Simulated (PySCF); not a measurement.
C$_{5}$H$_{8}$ClF$_{3}$Si

The calculation's input:

```
{"job": {"kind": "nmr", "xc": "PBE0", "basis": "pcSseg-1"}, "charge": 0, "multiplicity": 1}
F      2.469836     1.843184    -1.335841
C      1.228535     1.331975    -1.468901
F      1.303329     0.436356    -2.475837
F      0.456789     2.337502    -1.919656
Si     0.570442     0.529694     0.186744
C      2.017931    -0.588439     0.742314
Cl     1.580098    -1.380878     2.283966
C     -0.965352    -0.445610    -0.269649
C     -1.772434    -1.126433     0.808241
C     -2.341145     0.054577     0.105935
H      0.377941     1.640075     1.119536
H      2.935137    -0.031519     0.927417
H      2.237376    -1.387248     0.034701
H     -0.919150    -0.977906    -1.215284
H     -2.177401    -2.102843     0.590866
H     -1.452426    -1.010368     1.831642
H     -2.418869     0.985387     0.645459
H     -3.139395    -0.101187    -0.603309
```

Command:

```sh
OMP_NUM_THREADS=1 python probes_run.py task.json out
```

Geometry: GFN2-xTB.

All numbers below come from PBE0/pcSseg-1, SCF density, gas phase, non-relativistic (PySCF 2.14.0).

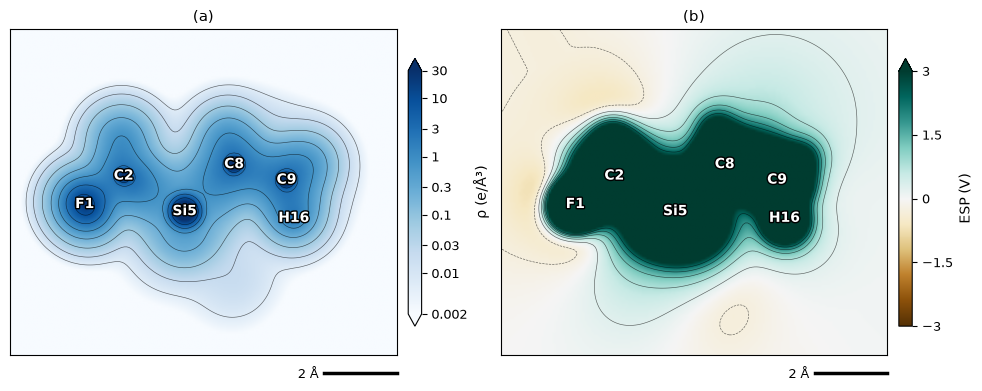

Figure 1. (a) total electron density; (b) electrostatic potential on the plane of atoms Si5, C8 and C9.

Q: Interpret the plot.

A:
- The section cuts through F, C, Si and H sites.
- C–F (1.35 Å): ρ is about 2.3 e/Å³ halfway, with its minimum of 1.8 e/Å³ about 0.5 Å from C.
- C–C (1.51 Å): ρ at the midpoint is about 1.6 e/Å³.
- C–Si (1.88 Å): ρ at the midpoint is about 0.95 e/Å³.
- C–H (1.08 Å): ρ is about 2 e/Å³ halfway.
- C–Si (1.95 Å): ρ at the midpoint is about 0.92 e/Å³.
- In this plane, outside the dense part of the molecule, the potential is most negative (−0.7 V) near F1.

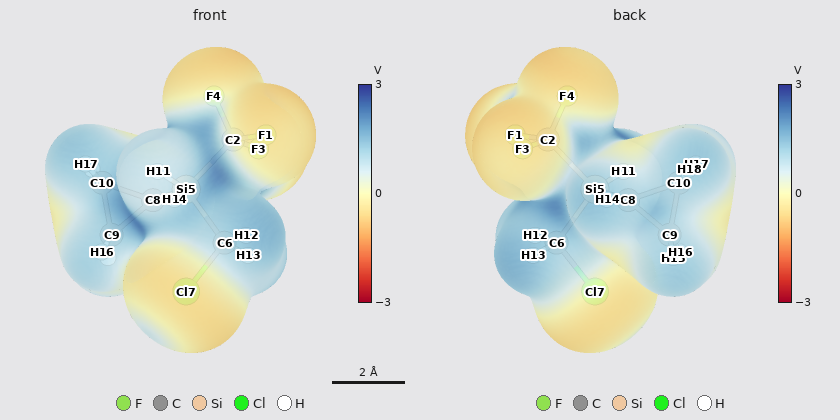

Figure 2. The molecular electrostatic potential painted on the density surface at 0.004 e/bohr³, seen from the front and from behind; the colour scale runs from red (negative) to blue (positive).

Q: Where is the surface potential most negative and most positive?

A: The most negative region (about −0.7 V) lies over F1, F3 and F4, the most positive (about +2.1 V) over Si5. Cl7 shows a σ-hole: about +0.7 V at the tip opposite its bond, against about −0.2 V on its flanks.

Q: What dipole moment does the calculation give?

A: Its dipole moment is 1.61 D.

The PBE0/pcSseg-1 NMR shielding run behind this (18 atoms in its input) took 1.8 min (wall time) on one thread of Arm Neoverse N1, with a peak memory of 1 GiB. The host was shared with other jobs.
